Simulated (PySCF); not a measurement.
AlH3 (SMILES [H][Al]([H])[H])

| atom | x (Å) | y (Å) | z (Å) |
| --- | --- | --- | --- |
| Al | 0.0000 | 0.0000 | 0.0000 |
| H | 1.5900 | -0.0316 | 0.0151 |
| H | -0.7674 | 1.3929 | -0.0199 |
| H | -0.8225 | -1.3613 | 0.0048 |

Geometry: PBE0-D3(BJ)/def2-SVP.

Computed with PBE0/pcSseg-1 Al:pcSseg-2, SCF density, gas phase, non-relativistic in PySCF.

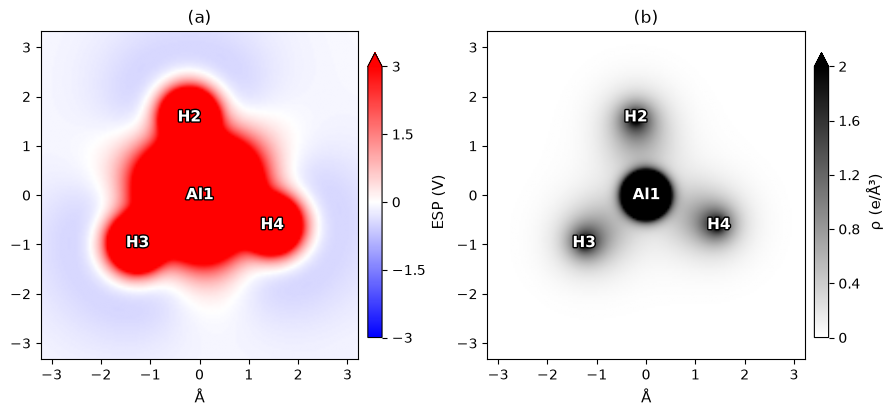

Figure 1. (a) electrostatic potential; (b) electron density on the molecular plane.

### Describe what can be read from this map.

- The plane passes through Al and H nuclei.
- Al–H (1.59 Å): ρ is about 0.57 e/Å³ halfway.
- In this plane, outside the dense part of the molecule, the potential is most negative (−0.5 V) near H2, H3 and H4.

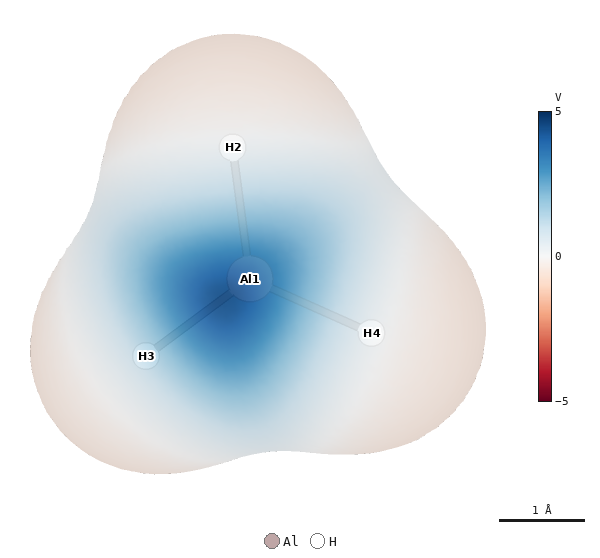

Figure 2. The electrostatic potential painted on the density surface at 0.002 e/bohr³, seen at a tilt; the colour scale runs from red (negative) to blue (positive).

### Describe the electrostatic potential map.

The most negative region (about −0.5 V) lies over H2, H3 and H4, the most positive (about +4.3 V) over Al1.

### How polar is the molecule by this calculation?

Its dipole moment is zero.

Time and hardware: the PBE0/pcSseg-1 Al:pcSseg-2 NMR shielding run behind this (4 atoms in its input) took 3 s on one thread (processor not recorded).
